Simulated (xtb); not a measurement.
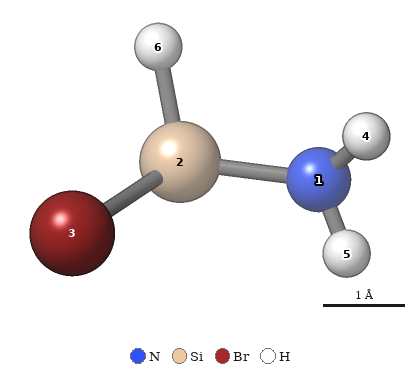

Fig. 1: The starting structure (ball-and-stick view, seen at a tilt; atoms are numbered from 1 in the order of the input).

## SiNH3Br: geometry relaxation (part 1 of 3)

The run: geometry relaxation of SiNH3Br, multiplicity 2. Method and program: GFN0-xTB (xtb 6.7.1).

## What the program printed
```
* xtb version 6.7.1
   ID    Z sym.   atoms
    1    7 N      1
    2   14 Si     2
    3   35 Br     3
    4    1 H      4-6

           -------------------------------------------------
          |                Calculation Setup                |
           -------------------------------------------------

          program call               : xtb geom.xyz --gfn 0 --opt extreme
          coordinate file            : geom.xyz
          omp threads                :                     1

           -------------------------------------------------
          |                 G F N 0 - x T B                 |
           -------------------------------------------------

      * Hamiltonian:
        H0-scaling (s, p, d)           2.000000    2.486800    2.270000
        zeta-weighting                 1.000000
      * Dispersion:
        s8                             2.850000
        a1                             0.800000
        a2                             4.600000
        s9                             0.000000
      * Repulsion:
        kExp                           1.500000
        rExp                           1.000000
      * Coulomb:
        alpha                          0.000000
        third order                    atomic
        anisotropic                    false
      * Polar bond correction:
        rad-shift                      0.053700
        strength                      -0.012900
        en-exp                         3.484700
        en-scale                       0.509700

          ...................................................
          :                      SETUP                      :
          :.................................................:
          :  # basis functions                  30          :
          :  # atomic orbitals                  28          :
          :  # shells                           14          :
          :  # electrons                        19          :
          :  electronic temp.          300.0000000     K    :
          :  accuracy                    1.0000000          :
          :  -> integral cutoff          0.2500000E+02      :
          :  -> integral neglect         0.1000000E-07      :
          ...................................................
  Checking positiv definite overlap ...  done.

         #    Occupation            Energy/Eh            Energy/eV
      -------------------------------------------------------------
         1        2.0000           -0.7307301             -19.8842
       ...           ...                  ...                  ...
         4        2.0000           -0.5612091             -15.2713
         5        2.0000           -0.4998342             -13.6012
         6        2.0000           -0.4587399             -12.4829
         7        2.0000           -0.4434640             -12.0673
         8        2.0000           -0.4279582             -11.6453
         9        2.0000           -0.4263395             -11.6013
        10        1.0000           -0.3260765              -8.8730 (HOMO)
        11                         -0.2479948              -6.7483 (LUMO)
        12                         -0.2123748              -5.7790
        13                         -0.1825665              -4.9679
        14                         -0.1456307              -3.9628
        15                         -0.1112992              -3.0286
       ...                                ...                  ...
        28                          0.8243449              22.4316
      -------------------------------------------------------------
                  HL-Gap            0.0780817 Eh            2.1247 eV
             Fermi-level            0.0000000 Eh            0.0000 eV

 EHT (total)                   0 d,  0 h,  0 min,  0.004 sec
 EHT setup                      ...        0 min,  0.000 sec (  3.276%)
 Coordination number            ...        0 min,  0.000 sec (  1.058%)
 EEQ model density              ...        0 min,  0.000 sec (  1.159%)
 D4 Dispersion                  ...        0 min,  0.000 sec (  3.759%)
 Integral evaluation            ...        0 min,  0.001 sec ( 32.926%)
 Cholesky factorization         ...        0 min,  0.000 sec (  2.088%)
 Zeroth order Hamiltonian       ...        0 min,  0.000 sec ( 12.271%)
 Gradient calculation           ...        0 min,  0.001 sec ( 37.071%)

         :::::::::::::::::::::::::::::::::::::::::::::::::::::
         ::                     SUMMARY                     ::
         :::::::::::::::::::::::::::::::::::::::::::::::::::::
         :: total energy             -10.016048878329 Eh    ::
         :: gradient norm              0.045038905968 Eh/a0 ::
         :: HOMO-LUMO gap              2.124711079322 eV    ::
         ::.................................................::
         :: H0 energy                 -9.938099685640 Eh    ::
         :: repulsion energy           0.081669501792 Eh    ::
         :: electrostat energy        -0.158385877336 Eh    ::
         :: -> Gsolv                   0.000000000000 Eh    ::
         ::    -> Gsasa                0.000000000000 Eh    ::
         ::    -> Gshift               0.000000000000 Eh    ::
         :: dispersion energy         -0.001232817145 Eh    ::
         :: short-range corr.          0.000000000000 Eh    ::
         :: add. restraining           0.000000000000 Eh    ::
         :: total charge               0.000000000000 e     ::
         :::::::::::::::::::::::::::::::::::::::::::::::::::::

      -----------------------------------------------------------
     |                   =====================                   |
     |                        A N C O P T                        |
     |                   =====================                   |
     |               Approximate Normal Coordinate               |
     |                Rational Function Optimizer                |
      -----------------------------------------------------------
      -----------------------------------------------------------
     |                   =====================                   |
     |                        A N C O P T                        |
     |                   =====================                   |
     |               Approximate Normal Coordinate               |
     |                Rational Function Optimizer                |
      -----------------------------------------------------------

          ...................................................
          :                      SETUP                      :
          :.................................................:
          :   optimization level           extreme          :
          :   max. optcycles                   200          :
          :   ANC micro-cycles                  20          :
          :   degrees of freedom                12          :
          :.................................................:
          :   RF solver                   davidson          :
          :   write xtbopt.log                true          :
          :   linear?                        false          :
          :   energy convergence         0.5000000E-07 Eh   :
          :   grad. convergence          0.5000000E-04 Eh/α :
          :   maxmium RF displ.          1.0000000          :
          :   Hlow (freq-cutoff)         0.1000000E-01      :
          :   Hmax (freq-cutoff)         5.0000000          :
          :   S6 in model hess.         20.0000000          :
          ...................................................

generating ANC from exact Hessian ...
Using Lindh-Hessian (1995)
 Shifting diagonal of input Hessian by    6.5290063260178329E-003
 Lowest  eigenvalues of input Hessian
    0.000000    0.000000    0.000000    0.000000    0.000000    0.000000
    0.010000    0.010314    0.017188    0.030473    0.098058    0.111817
    0.141527    0.266457    0.516857    0.663789    1.381835    1.572318
 Highest eigenvalues
    0.141527    0.266457    0.516857    0.663789    1.381835    1.572318

........................................................................
.............................. CYCLE    1 ..............................
........................................................................
     Diagonalization            ...        0 min,  0.000 sec
 * total energy  :   -10.0160489 Eh     change        0.0000000E+00 Eh
   gradient norm :     0.0450384 Eh/α   predicted     0.0000000E+00 (   0.00%)
   displ. norm   :     0.3132526 α      lambda       -0.5972364E-02
   maximum displ.:     0.2367780 α      in ANC's #2, #6, #3, ...

........................................................................
.............................. CYCLE    2 ..............................
........................................................................
     Diagonalization            ...        0 min,  0.000 sec
 * total energy  :   -10.0194513 Eh     change       -0.3402378E-02 Eh
   gradient norm :     0.0137712 Eh/α   predicted    -0.3279206E-02 (  -3.62%)
   displ. norm   :     0.1933599 α      lambda       -0.9848478E-03
   maximum displ.:     0.1702327 α      in ANC's #1, #4, #2, ...

........................................................................
.............................. CYCLE    3 ..............................
........................................................................
     Diagonalization            ...        0 min,  0.000 sec
 * total energy  :   -10.0199813 Eh     change       -0.5300643E-03 Eh
   gradient norm :     0.0098727 Eh/α   predicted    -0.5108372E-03 (  -3.63%)
   displ. norm   :     0.0919706 α      lambda       -0.3104789E-03
   maximum displ.:     0.0630346 α      in ANC's #3, #1, #4, ...

........................................................................
.............................. CYCLE    4 ..............................
........................................................................
     Diagonalization            ...        0 min,  0.000 sec
 * total energy  :   -10.0202071 Eh     change       -0.2257816E-03 Eh
   gradient norm :     0.0089894 Eh/α   predicted    -0.1565503E-03 ( -30.66%)
   displ. norm   :     0.1806468 α      lambda       -0.4231972E-03
   maximum displ.:     0.1325034 α      in ANC's #1, #6, #3, ...

........................................................................
.............................. CYCLE    5 ..............................
........................................................................
     Diagonalization            ...        0 min,  0.001 sec
 * total energy  :   -10.0203700 Eh     change       -0.1629164E-03 Eh
   gradient norm :     0.0119637 Eh/α   predicted    -0.2185028E-03 (  34.12%)
   displ. norm   :     0.0414873 α      lambda       -0.2241069E-03
   maximum displ.:     0.0290254 α      in ANC's #2, #5, #6, ...

........................................................................
.............................. CYCLE    6 ..............................
........................................................................
     Diagonalization            ...        0 min,  0.000 sec
 * total energy  :   -10.0204904 Eh     change       -0.1204231E-03 Eh
   gradient norm :     0.0060946 Eh/α   predicted    -0.1122443E-03 (  -6.79%)
   displ. norm   :     0.0537794 α      lambda       -0.8173846E-04
   maximum displ.:     0.0507908 α      in ANC's #1, #4, #2, ...

........................................................................
.............................. CYCLE    7 ..............................
........................................................................
     Diagonalization            ...        0 min,  0.000 sec
 * total energy  :   -10.0205549 Eh     change       -0.6442199E-04 Eh
   gradient norm :     0.0037724 Eh/α   predicted    -0.4098593E-04 ( -36.38%)
   displ. norm   :     0.1525577 α      lambda       -0.1201101E-03
   maximum displ.:     0.1387401 α      in ANC's #1, #3, #5, ...
```

Run time: the xtb run behind this (6 atoms in its input) took 0.17 s on one thread of Intel Xeon at 2.5 GHz (Skylake/Cascade Lake). Command: `xtb geom.xyz --gfn 0 --opt extreme > out.txt`. The host was shared with other jobs.
